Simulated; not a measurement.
**Sr2CuO3: a trial structure relaxed**

Aim: relax Sr2CuO3 from this start, ScCo3B2 type (P6/mmm, No. 191), and see where it ends.

Computed with an electronic-structure code (DFT PBE, scalar-relativistic, plane waves, PAW, unless a step's input says otherwise).

## 1. The structure to begin with

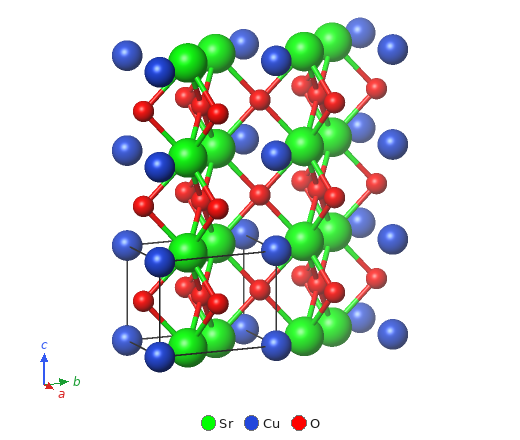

Start, viewed slightly off an axis; strontium green, copper blue, oxygen red. 1×2×3 cells are drawn. Atoms on the faces are drawn again on the opposite ones.

As a file:

```cif
data_structure
_symmetry_space_group_name_H-M 'P 1'
_symmetry_Int_Tables_number 1
_cell_length_a 5.7587
_cell_length_b 5.7587
_cell_length_c 3.5066
_cell_angle_alpha 90.000
_cell_angle_beta 90.000
_cell_angle_gamma 120.000
_cell_volume 100.71
loop_
_atom_site_label
_atom_site_type_symbol
_atom_site_fract_x
_atom_site_fract_y
_atom_site_fract_z
_atom_site_occupancy
Sr1 Sr 0.33333 0.66667 0.00000 1
Sr2 Sr 0.66667 0.33333 0.00000 1
Cu1 Cu 0.00000 0.00000 0.00000 1
O1 O 0.50000 0.00000 0.50000 1
O2 O 0.50000 0.50000 0.50000 1
O3 O 0.00000 0.50000 0.50000 1
```

## 2. Quick check of gap, pressure and forces

File input.yaml:

```yaml
crystal:
  lattice:
    - [5.7587304929, 0.0, 0.0]
    - [-2.8793652465, 4.9872069004, 0.0]
    - [0.0, 0.0, 3.5065939748]
  atoms:
    - { symbol: Sr, position: [0.3333333333, 0.6666666667, 0.0] }
    - { symbol: Sr, position: [0.6666666667, 0.3333333333, 0.0] }
    - { symbol: Cu, position: [0.0, 0.0, 0.0], spin: 1.0 }
    - { symbol: O, position: [0.5, 0.0, 0.5] }
    - { symbol: O, position: [0.5, 0.5, 0.5] }
    - { symbol: O, position: [0.0, 0.5, 0.5] }
basis:
  ecutwfc: 420
kpoints:
  mp_grid: { grid: [6, 6, 6] }
hamiltonian:
  xc: pbe
scf:
  occupations: { method: gaussian, width: 0.1 }
  lower_state_search: "off"
output:
  forces: true
  stress: true
  eigenvalues: true
  populations: true
magnetization:
  spin_polarized: true
```

The run is started by

```console
$ dft run input.yaml --threads 1 --pin off --max-ram 2560MiB --backend cpu --events-out ev --progress --plain --runs-dir out
```

Standard output, cut to the lines that bear on the results:

```text
[...]
SCF converged after 18 iterations
Magnetization: 1.3208 μB (29.1604 up, 27.8396 down)
Absolute magnetization: 1.5553 μB (∫|ρ↑−ρ↓|, with the PAW one-centre terms)
Spin contamination: 0.0270 ħ² per cell (⟨S²⟩ above its minimum at these occupations)
Per-site moments (μB) at R_I (Å): [(-0.0038758410915684703, 0.9966491482240779), (-0.0038758410915684886, 0.9966491482240777), (-0.02188300549329492, 1.3714818976099283), (0.4517867461050482, 0.9966491482240779), (0.4517867461050486, 0.996649148224078), (0.4517867461050482, 0.9966491482240777)]
Free energy (F): -15414.374893 eV
[...]
E sigma→0 (E₀):  -15414.366471 eV
Entropy (-TS):   -0.016846 eV (-2.808 meV/atom)
Fermi energy:    7.032340 eV
[...]
--- Forces (eV/Å), atoms counted from 1 ---
  atom   1  Sr    -0.00000000     0.00000000     0.00000000
  atom   2  Sr     0.00000000    -0.00000000    -0.00000000
  atom   3  Cu     0.00000000     0.00000000     0.00000000
  atom   4  O      0.00000000     0.00000000    -0.00000000
  atom   5  O      0.00000000     0.00000000    -0.00000000
  atom   6  O     -0.00000000     0.00000000     0.00000000
[...]
--- Stress (GPa, compression-positive) ---
       12.872569      -0.000000       0.000000
       -0.000000      12.872569       0.000000
        0.000000       0.000000       1.478357
  P = ⅓ Tr σ = 9.0745 GPa (90.745 kbar)
--- Band table (eV; the first three rows and the last of 56) ---
[...]
--- Löwdin populations: 6 sites ---
  site symbol       q [e]    m [muB]
     0     Sr      8.3088    -0.0076
     1     Sr      8.3088    -0.0076
     2     Cu     18.6588    -0.0468
     3      O      7.0191     0.4798
     4      O      7.0191     0.4798
     5      O      7.0191     0.4798
  spilling = 0.011688 (of n_electrons = 57.000000)
```

It took 18 s on 1 thread of Arm Neoverse V2, shared host; peak memory 0.44 GiB.

Per atom:

| atom | moment in the atom's sphere (μB) | Löwdin electrons |
| --- | --- | --- |
| Sr1 | 0.00 | 8.31 |
| Sr2 | 0.00 | 8.31 |
| Cu3 | -0.02 | 18.66 |
| O4 | 0.45 | 7.02 |
| O5 | 0.45 | 7.02 |
| O6 | 0.45 | 7.02 |

The Löwdin counts miss 0.67 of the 57 electrons, which the atomic orbitals do not span, so they are no charges.

Read-out: pressure 9.1 GPa, largest force 0.00 eV/Å, gap on this mesh none (metal). Stress or forces are large, so a loose relaxation on a coarse mesh comes first.

## 3. Rough relaxation on the coarse mesh

File input.yaml:

```yaml
crystal:
  lattice:
    - [5.7587304929, 0.0, 0.0]
    - [-2.8793652465, 4.9872069004, 0.0]
    - [0.0, 0.0, 3.5065939748]
  atoms:
    - { symbol: Sr, position: [0.3333333333, 0.6666666667, 0.0] }
    - { symbol: Sr, position: [0.6666666667, 0.3333333333, 0.0] }
    - { symbol: Cu, position: [0.0, 0.0, 0.0] }
    - { symbol: O, position: [0.5, 0.0, 0.5], spin: 0.5 }
    - { symbol: O, position: [0.5, 0.5, 0.5], spin: 0.5 }
    - { symbol: O, position: [0.0, 0.5, 0.5], spin: 0.5 }
basis:
  ecutwfc: 420
kpoints:
  mp_grid: { grid: [3, 3, 6] }
hamiltonian:
  xc: pbe
scf:
  occupations: { method: gaussian, width: 0.1 }
  lower_state_search: "off"
output:
  forces: true
  stress: true
  eigenvalues: true
  populations: true
magnetization:
  spin_polarized: true
relax:
  adjacent_minimum: "off"
  f_tol: 0.04
  max_steps: 70
  cell: { stress_tol: 0.4 }
```

The run is started by

```console
$ dft run input.yaml --threads 1 --pin off --max-ram 2560MiB --backend cpu --events-out ev --progress --plain --runs-dir out
```

Standard output:

```text
Warning: RAYON_NUM_THREADS=1 ignored (pool sized by the plan → 1); use --threads N
Engine: dft, aarch64-unknown-linux-gnu
Pseudopotentials: kind: paw
Pseudopotential: Sr, paw, valence charge 10, recommended cutoff 420 eV (normal), Sr.paw
Pseudopotential: Cu, paw, valence charge 19, recommended cutoff 420 eV (normal), Cu.paw
Pseudopotential: O, paw, valence charge 6, recommended cutoff 420 eV (normal), O.paw
Functional definition: PBE
  parameter kappa = 0.804
  parameter beta = 0.06672455060314922
  exchange = pbe_x(kappa = kappa, mu = beta*pi^2/3)
  correlation = pbe_c(beta = beta)
Crystal: 6 atoms, lattice volume = 100.709 Å³
Basis set: ecut = 420 eV, 1979 PW (Γ), exchange–correlation on 80×80×48 points (8 copies of the dense FFT grid, shifted against one another)
Bands: 36, of which v1, the nominal top of the filled ones, is band 29 counted from 1 (28 counted from 0)
Symmetry: 24 space group operations
Space group: P6/mmm (ITA 191), of the structure as read, at distance tolerance 4.7e-5 Å
Magnetic group: BNS 191.233 (UNI 1463), of the structure as read, at distance tolerance 4.7e-5 Å
k-points: 12 of 54
Non-local potential: Sr, projectors of the file, l = 0: 3, l = 1: 2, l = 2: 2
Non-local potential: Cu, projectors of the file, l = 0: 3, l = 1: 2, l = 2: 3, l = 3: 1
Non-local potential: O, projectors of the file, l = 0: 2, l = 1: 2, l = 2: 1
PAW form: soft (Blöchl's): semilocal exchange-correlation on the pseudo side does not see the compensation charge
PAW one-centre angular grid: Sr, 110 points (default); XC on 64 Gauss nodes
PAW one-centre angular grid: Cu, 590 points (default); XC on 64 Gauss nodes
PAW one-centre angular grid: O, 110 points (default); XC on 64 Gauss nodes
Initial density: superposition of atomic densities (chi_scale 0.1, normalization cell, long waves kept (reshape's long-wave potential 0.02 eV rms))
Starting moments: Σ|m| = 1.5 μB on 3 of 6 sites
Initial wavefunctions: pseudopotential atomic-orbital guess
Functional: x = pbe(κ = 0.804, μ = 0.2195149727645171), c = pbe(β = 0.06672455060314922)
SCF iter   1: F=—  HF=-15417.210782 eV  |F-HF|=—  |Δ(HF+E_count)|=         —  Δρ=4.25e-2 (↑4.06e-2 ↓4.25e-2)  dr2=7.96e0  dr2_m=1.16e-1  M=1.039 μB ∫|m|=1.297 μB  β_m=0.30  ethr=3.10e-3  ⟨swp⟩=8.9  Hψ=4663  notcnv=0
preconditioner: auto → Kerker (q_TF=auto, 2.481 Å⁻¹)  [metal: Δε(μ)=0.041 eV  Ē_g=12.027 eV  σ=0.100 eV  W_gap=0.22  n_scr=26 (ndim 8)  ℏωp=24.8 eV  f_vac=0.000  D(μ)=3.27/eV (n_scr^D=26)]
spin=Collinear: Kerker preconditioning applied to the charge; magnetization (m = ρ↑ − ρ↓) channel mixes plain (no charge-response kernel on spin).
SCF iter   2: F=—  HF=-15416.090257 eV  |F-HF|=—  |Δ(HF+E_count)|=    1.12e0  Δρ=3.03e-2 (↑2.15e-2 ↓3.03e-2)  dr2=5.08e0  dr2_m=1.23e-1  M=1.096 μB ∫|m|=1.326 μB  β_m=0.30  ethr=3.10e-3  ⟨swp⟩=3.0  Hψ=1550  notcnv=0  defer=42
SCF iter   3: F=—  HF=-15415.350313 eV  |F-HF|=—  |Δ(HF+E_count)|=   7.40e-1  Δρ=1.94e-2 (↑1.60e-2 ↓1.94e-2)  dr2=2.47e0  dr2_m=2.58e-2  M=1.092 μB ∫|m|=1.319 μB  β_m=0.30  ethr=3.10e-3  ⟨swp⟩=3.4  Hψ=1359  notcnv=0  defer=42
SCF iter   4: F=—  HF=-15414.694846 eV  |F-HF|=—  |Δ(HF+E_count)|=   6.55e-1  Δρ=1.77e-2 (↑1.09e-2 ↓1.77e-2)  dr2=1.74e0  dr2_m=2.76e-2  M=1.111 μB ∫|m|=1.350 μB  β_m=0.30  ethr=3.10e-3  ⟨swp⟩=3.8  Hψ=1797  notcnv=0  defer=52
SCF iter   5: F=—  HF=-15414.342220 eV  |F-HF|=—  |Δ(HF+E_count)|=   3.53e-1  Δρ=1.14e-2 (↑8.24e-3 ↓1.14e-2)  dr2=1.56e-1  dr2_m=3.11e-2  M=1.165 μB ∫|m|=1.405 μB  β_m=1.00  ethr=3.06e-3  ⟨swp⟩=3.5  Hψ=1284  notcnv=0  defer=52
SCF iter   6: F=—  HF=-15414.363873 eV  |F-HF|=—  |Δ(HF+E_count)|=   2.17e-2  Δρ=5.81e-3 (↑4.29e-3 ↓5.81e-3)  dr2=6.65e-2  dr2_m=2.95e-3  M=1.214 μB ∫|m|=1.459 μB  β_m=1.00  ethr=2.73e-4  ⟨swp⟩=2.8  Hψ=1528  notcnv=0  defer=50
SCF iter   7: F=—  HF=-15414.365881 eV  |F-HF|=—  |Δ(HF+E_count)|=   2.01e-3  Δρ=2.56e-3 (↑2.44e-3 ↓2.56e-3)  dr2=1.86e-2  dr2_m=1.96e-4  M=1.227 μB ∫|m|=1.472 μB  β_m=1.00  ethr=1.17e-4  ⟨swp⟩=2.5  Hψ=1340  notcnv=0  defer=50
SCF iter   8: F=—  HF=-15414.370066 eV  |F-HF|=—  |Δ(HF+E_count)|=   4.18e-3  Δρ=1.30e-3 (↑1.13e-3 ↓1.30e-3)  dr2=3.32e-3  dr2_m=6.65e-5  M=1.226 μB ∫|m|=1.473 μB  β_m=0.30  ethr=3.26e-5  ⟨swp⟩=2.0  Hψ=1100  notcnv=0  defer=50
Mixer restart at iter 8: flushing history
spin-set hold released at iteration 8 (site moments contracting): the magnetisation degrees of freedom join the quasi-Newton model from the next iteration; the mixer history was flushed
SCF iter   9: F=—  HF=-15414.372159 eV  |F-HF|=—  |Δ(HF+E_count)|=   2.09e-3  Δρ=7.93e-4 (↑6.05e-4 ↓7.93e-4)  dr2=1.86e-3  dr2_m=9.38e-5  M=1.229 μB ∫|m|=1.475 μB  β_m=0.43  ethr=5.83e-6  ⟨swp⟩=2.0  Hψ=1308  notcnv=0  defer=50
SCF iter  10: F=—  HF=-15414.373993 eV  |F-HF|=—  |Δ(HF+E_count)|=   1.83e-3  Δρ=6.84e-4 (↑5.50e-4 ↓6.84e-4)  dr2=1.09e-3  dr2_m=7.09e-5  M=1.229 μB ∫|m|=1.475 μB  β_m=0.63  ethr=3.27e-6  ⟨swp⟩=1.9  Hψ=911  notcnv=0  defer=50
SCF iter  11: F=—  HF=-15414.375367 eV  |F-HF|=—  |Δ(HF+E_count)|=   1.37e-3  Δρ=2.39e-4 (↑1.99e-4 ↓2.39e-4)  dr2=1.88e-4  dr2_m=1.13e-5  M=1.228 μB ∫|m|=1.473 μB  β_m=0.86  ethr=1.91e-6  ⟨swp⟩=2.0  Hψ=1337  notcnv=0  defer=50
SCF iter  12: F=—  HF=-15414.375445 eV  |F-HF|=—  |Δ(HF+E_count)|=   7.79e-5  Δρ=8.10e-5 (↑8.10e-5 ↓5.80e-5)  dr2=3.19e-5  dr2_m=4.32e-7  M=1.228 μB ∫|m|=1.471 μB  β_m=0.93  ethr=3.29e-7  ⟨swp⟩=2.1  Hψ=1225  notcnv=0  defer=50
SCF iter  13: F=—  HF=-15414.375459 eV  |F-HF|=—  |Δ(HF+E_count)|=   1.41e-5  Δρ=1.15e-4 (↑7.83e-5 ↓1.15e-4)  dr2=3.40e-5  dr2_m=7.27e-7  M=1.226 μB ∫|m|=1.470 μB  β_m=0.93  ethr=5.60e-8  ⟨swp⟩=2.0  Hψ=1336  notcnv=0  defer=50
SCF iter  14: F=—  HF=-15414.375453 eV  |F-HF|=—  |Δ(HF+E_count)|=   5.76e-6  Δρ=1.38e-5 (↑1.01e-5 ↓1.38e-5)  dr2=8.57e-7  dr2_m=2.10e-8  M=1.227 μB ∫|m|=1.470 μB  β_m=0.93  ethr=5.60e-8  ⟨swp⟩=2.0  Hψ=1148  notcnv=0  defer=50
SCF iter  15: F=—  HF=-15414.375454 eV  |F-HF|=—  |Δ(HF+E_count)|=   2.05e-7  Δρ=1.70e-5 (↑1.45e-5 ↓1.70e-5)  dr2=1.12e-6  dr2_m=4.89e-9  M=1.227 μB ∫|m|=1.470 μB  β_m=0.96  ethr=1.50e-9  ⟨swp⟩=2.0  Hψ=1286  notcnv=0  defer=50
iter 16 did not close the SCF: its close was put off for a magnetic moment that had not settled (scf_convergence_deferred on its scf_iter line)
SCF iter  16: F=-15414.375453 eV  HF=-15414.375453 eV  |F-HF|=7.86e-9  |Δ(HF+E_count)|=   1.73e-7  Δρ=4.85e-6 (↑3.30e-6 ↓4.85e-6)  dr2=2.16e-8  dr2_m=6.81e-9  M=1.227 μB ∫|m|=1.470 μB  β_m=0.98  ethr=1.75e-10  ⟨swp⟩=12.0  Hψ=4350  notcnv=0
SCF iter  17: F=-15414.375453 eV  HF=-15414.375453 eV  |F-HF|=8.48e-10  |Δ(HF+E_count)|=   1.04e-8  Δρ=1.88e-6 (↑1.30e-6 ↓1.88e-6)  dr2=4.37e-9  dr2_m=1.12e-9  M=1.227 μB ∫|m|=1.470 μB  ethr=3.78e-11  ⟨swp⟩=1.5  Hψ=2460  notcnv=0
SCF 1 converged in 17 iterations: F = -15414.375453 eV  dr2 = 4.37e-9
relax step   1: F+E_penalty+E_count = -15414.37545348 eV  Δ(F+E_penalty+E_count) = +0.000e0 eV  max|allowed force component| = 1.976e-18 eV/Å  Δτ_max = 0.0000 Å  P = +8.990 GPa  Ω = 100.709 Å³  (17 SCF iters, dr2 threshold 1.00e-7 eV, accepted)
[... from here on, the SCF cycles and remarks between the steps are left out ...]
relax step   2: F+E_penalty+E_count = -15414.92012713 eV  Δ(F+E_penalty+E_count) = -5.447e-1 eV  max|allowed force component| = 8.240e-18 eV/Å  Δτ_max = 0.0000 Å  P = +3.037 GPa  Ω = 109.742 Å³  energy of the carried Pulay correction = -1.965e-2 eV  (11 SCF iters, dr2 threshold 6.00e-7 eV, accepted)
relax step   3: F+E_penalty+E_count = -15415.10244105 eV  Δ(F+E_penalty+E_count) = -1.823e-1 eV  max|allowed force component| = 5.108e-18 eV/Å  Δτ_max = 0.0000 Å  P = +0.585 GPa  Ω = 115.547 Å³  energy of the carried Pulay correction = -3.094e-2 eV  (11 SCF iters, dr2 threshold 6.00e-7 eV, accepted)
relax step   4: F+E_penalty+E_count = -15415.10319765 eV  Δ(F+E_penalty+E_count) = -7.566e-4 eV  max|allowed force component| = 4.626e-18 eV/Å  Δτ_max = 0.0000 Å  P = -0.043 GPa  Ω = 116.465 Å³  energy of the carried Pulay correction = -3.285e-2 eV  (7 SCF iters, dr2 threshold 6.00e-7 eV, accepted)
relax step   5: F+E_penalty+E_count = -15415.22364384 eV  Δ(F+E_penalty+E_count) = -1.204e-1 eV  max|allowed force component| = 5.686e-18 eV/Å  Δτ_max = 0.0000 Å  P = +1.317 GPa  Ω = 116.465 Å³  stress off target by 1.83e0 GPa  SCF on the basis re-selected at this cell (its energy is not comparable with the rows above)  (9 SCF iters)
relax step   6: F+E_penalty+E_count = -15415.24014601 eV  Δ(F+E_penalty+E_count) = -1.650e-2 eV  max|allowed force component| = 2.313e-18 eV/Å  Δτ_max = 0.0000 Å  P = +0.388 GPa  Ω = 118.992 Å³  energy of the carried Pulay correction = -5.315e-3 eV  (8 SCF iters, dr2 threshold 6.00e-7 eV, accepted)
relax step   7: F+E_penalty+E_count = -15415.23929326 eV  Δ(F+E_penalty+E_count) = +8.528e-4 eV  max|allowed force component| = 7.999e-18 eV/Å  Δτ_max = 0.0000 Å  P = -0.012 GPa  Ω = 120.083 Å³  energy of the carried Pulay correction = -7.932e-3 eV  (8 SCF iters, dr2 threshold 6.00e-7 eV, accepted)
relax step   8: F+E_penalty+E_count = -15415.24833668 eV  Δ(F+E_penalty+E_count) = -9.043e-3 eV  max|allowed force component| = 1.065e-17 eV/Å  Δτ_max = 0.0000 Å  P = +0.010 GPa  Ω = 120.083 Å³  stress off target by 6.08e-2 GPa  SCF on the basis re-selected at this cell (its energy is not comparable with the rows above)  (7 SCF iters)
basis re-selected at this cell: Δ(F+E_penalty+E_count) = -9.043e-3 eV, ΔP = +0.022 GPa vs the last step (what re-selecting the basis moved, of the pressure what is left beyond the Pulay correction that the steps carried, after the strain that the cell walked since its last selection, with what the two solves' SCF thresholds leave and, on support functions, any second-order correction that the steps lacked; it is no measure of the basis error at this ecutwfc). This SCF's stress stands 6.08e-2 GPa from its target on what of the cell is left free (relax.cell.stress_tol is 4.00e-1 GPa) and its largest allowed force component is 1.06e-17 eV/Å (relax.f_tol is 4.00e-2 eV/Å): within both
SCF converged after 7 iterations
Magnetization: 1.3344 μB (29.1672 up, 27.8328 down)
Absolute magnetization: 1.6205 μB (∫|ρ↑−ρ↓|, with the PAW one-centre terms)
Spin contamination: 0.0455 ħ² per cell (⟨S²⟩ above its minimum at these occupations)
Per-site moments (μB) at R_I (Å): [(-0.0054209462107298375, 1.0312419165719413), (-0.0054209462107297195, 1.031241916571941), (-0.01374000032442276, 1.3786671564263118), (0.45685293172689484, 1.031241916571941), (0.4568529317268942, 1.0312419165719413), (0.4568529317268945, 1.031241916571941)]
Free energy (F): -15415.248337 eV
Harris-Foulkes:  -15415.248337 eV  (|F-HF|=2.11e-10)
Internal energy: -15415.227530 eV  (E = F + TS)
E sigma→0 (E₀):  -15415.237933 eV
Entropy (-TS):   -0.020806 eV (-3.468 meV/atom)
Fermi energy:    4.879876 eV
--- Per-component energies (eV) ---
  E_band       = -765.413420
  E_kinetic    = 1312.941142
  E_local      = -8117.973090  (includes V_loc(G=0)·N_el)
  E_nonlocal   = 962.754167
  E_hartree    = 3234.312888
  E_xc         = -652.969807
  E_vxc        = -715.439945  (∫ρ·V_xc dr)
  E_paw        = -7545.138269  (= ΣΔE_a)
  E_vpaw       = -676.328103  (= ΣTr[D̂ρ^β])
  E_aug_tail   = 0.007329  (compensation charges beyond the density's cutoff)
  E_ewald      = -4609.161890
  E_smearing   = -0.020806  (= −TS)
  E_closure    = 0.000000  (closes the sum)
  Σ components = -15415.248337   (vs F -15415.248337, Δ=0.00e0)
--- Forces (eV/Å), atoms counted from 1 ---
  atom   1  Sr    -0.00000000     0.00000000     0.00000000
  atom   2  Sr     0.00000000    -0.00000000    -0.00000000
  atom   3  Cu     0.00000000     0.00000000     0.00000000
  atom   4  O     -0.00000000     0.00000000     0.00000000
  atom   5  O      0.00000000     0.00000000     0.00000000
  atom   6  O      0.00000000    -0.00000000     0.00000000
  max |Σ_I F_I| component: 2.89e-19 eV/Å
--- Stress (GPa, compression-positive) ---
        0.044827       0.000000       0.000000
        0.000000       0.044827       0.000000
        0.000000       0.000000      -0.060810
  P = ⅓ Tr σ = 0.0096 GPa (0.096 kbar)
--- Band table (eV; the first three rows and the last of 24) ---
  k-point 0 ↑: bands = ["-105.9097", "-63.3506", "-63.3385", "-63.3385", "-26.8806", "-26.8125", "-11.6754", "-11.6754", "-10.9579", "-8.9546", "-8.9546", "-8.5101", "-8.3663", "-7.9752", "-7.9752", "2.4794", "2.8610", "2.8610", "3.3264", "3.7995", "3.7995", "3.8992", "3.8992", "3.9156", "3.9456", "3.9456", "3.9715", "4.4571", "4.4571", "4.6516", "9.6526", "9.6526", "10.4231", "12.6757", "12.7024", "12.7024"]
[... 3 lines left out ...]
--- Relaxed structure (6 steps of the walk, 6 accepted, 2 SCFs on fresh bases) ---
  F+E_penalty+E_count = -15415.24833668 eV   max|allowed force component| = 1.065e-17 eV/Å   (the final SCF, on the basis selected at the relaxed cell)
  cell:  # Å, volume = 120.0834 Å³
    - [6.44107539746719, 3.2288015266892303e-11, -8.74075195765555e-34]
    - [-3.2205376987615573, 5.578134921881393, 6.434843227098071e-34]
    - [8.057797110205899e-51, 1.4515636825180139e-34, 3.342223409518332]
  atoms:
    - { symbol: Sr, position: [0.33333333333333326, 0.6666666666666667, 1.195483168603295e-34] }
    - { symbol: Sr, position: [0.6666666666666667, 0.3333333333333333, 6.841548741558187e-36] }
    - { symbol: Cu, position: [2.3011826705575365e-34, 1.5017880169084165e-35, -1.5470958652513233e-35] }
    - { symbol: O, position: [0.49999999999999994, -1.3011191938184865e-35, 0.5] }
    - { symbol: O, position: [0.4999999999999999, 0.5, 0.5] }
    - { symbol: O, position: [-6.505595969148919e-36, 0.5, 0.5] }
--- Löwdin populations: 6 sites ---
  site symbol       q [e]    m [muB]
     0     Sr      8.3078    -0.0079
     1     Sr      8.3078    -0.0079
     2     Cu     18.6775    -0.0568
     3      O      7.0266     0.4927
     4      O      7.0266     0.4927
     5      O      7.0266     0.4927
  spilling = 0.011000 (of n_electrons = 57.000000)
```

Wall time 50 s (1 thread of Arm Neoverse V2, shared host); peak memory 0.43 GiB.

Relaxation path:

```
step  energy from step 1 (eV/cell)  largest force component (eV/Å)  pressure (GPa)  volume (Å³)
   1                        0.0000                          0.0000            8.99       100.71
   2                       -0.5447                          0.0000            3.04       109.74
   3                       -0.7270                          0.0000            0.59       115.55
   4                       -0.7277                          0.0000           -0.04       116.47
   5                       -0.8482                          0.0000            1.32       116.47
   6                       -0.8647                          0.0000            0.39       118.99
   7                       -0.8638                          0.0000           -0.01       120.08
   8                       -0.8729                          0.0000            0.01       120.08
```

Step 1 is the start. Steps 5, 8 each repeat the geometry before them on a plane-wave basis chosen anew, so the energy can jump there without any move.

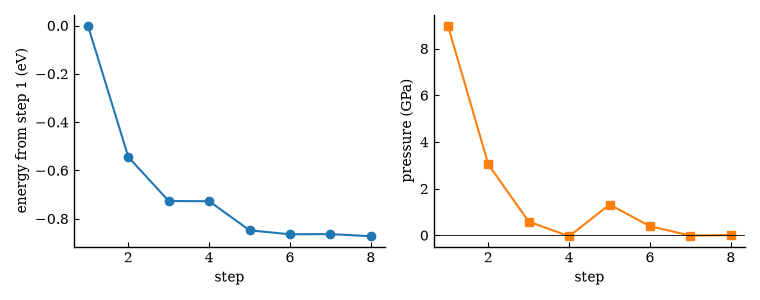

Energy and pressure along the relaxation.

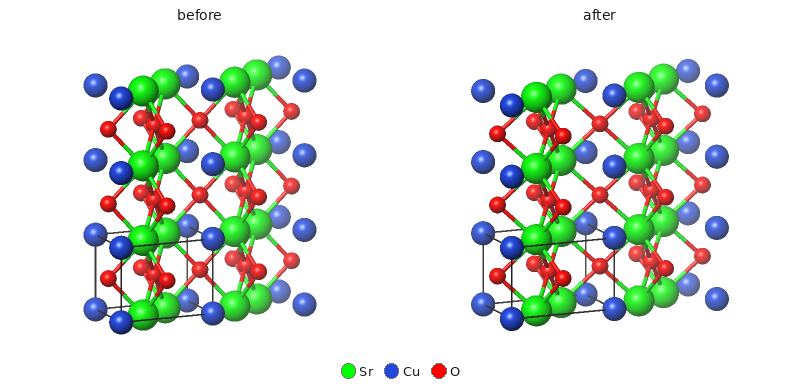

The structure before (left) and after (right) the relaxation, drawn at the same scale.

|  | before | after | change |
| --- | --- | --- | --- |
| a (Å) | 5.759 | 6.441 | +11.8 % |
| b (Å) | 5.759 | 6.441 | +11.8 % |
| c (Å) | 3.507 | 3.342 | -4.7 % |
| volume (Å³/atom) | 16.78 | 20.01 | +19.2 % |
| shortest distance (Å) | 2.416 | 2.500 | +3.5 % |
| space group (0.01 Å) | P6/mmm | P6/mmm | same |

The run keeps the 24 symmetry operations of the start, so it could not have lowered the symmetry.

Site by site:

| atom | moment in the atom's sphere (μB) | Löwdin electrons |
| --- | --- | --- |
| Sr1 | -0.01 | 8.31 |
| Sr2 | -0.01 | 8.31 |
| Cu3 | -0.01 | 18.68 |
| O4 | 0.46 | 7.03 |
| O5 | 0.46 | 7.03 |
| O6 | 0.46 | 7.03 |

The Löwdin counts miss 0.63 of the 57 electrons, which the atomic orbitals do not span, so they are no charges.

(Part 1 of 2 ends here.)
